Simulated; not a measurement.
# Bands of WTe₂ along high-symmetry lines

A single layer of WTe₂ with a hexagonal cell, 3.6 Å from its lowest to its highest nuclei, a = 3.450 Å in the plane. These bands were calculated with the PBEsol functional (a plane-wave cutoff of 420 eV and 6 × 6 × 1 k-points). Dots are the computed points. Zero is the top of the valence band.

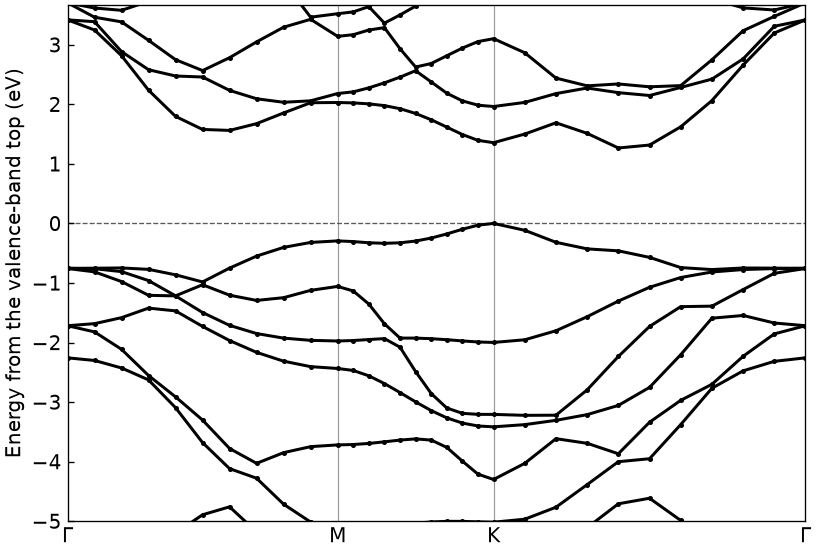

Along this path the valence-band top lies at K and the conduction-band bottom between K and Γ (about 40 % of the way from K). That makes an indirect gap of 1.27 eV. Vertical transitions start at 1.36 eV, at K. Gaps from PBEsol tend to fall short of measured ones, often by a third or more. Spin–orbit coupling is left out.

Run time: 6.1 s on 1 × NVIDIA H100 80GB HBM3 (shared by up to 6 runs) with 3 threads of AMD EPYC 7R13 (Zen 3), shared host (SCF and bands, PBEsol, Te2W, 3 atoms, k-mesh 6×6×1, cutoff 420 eV).
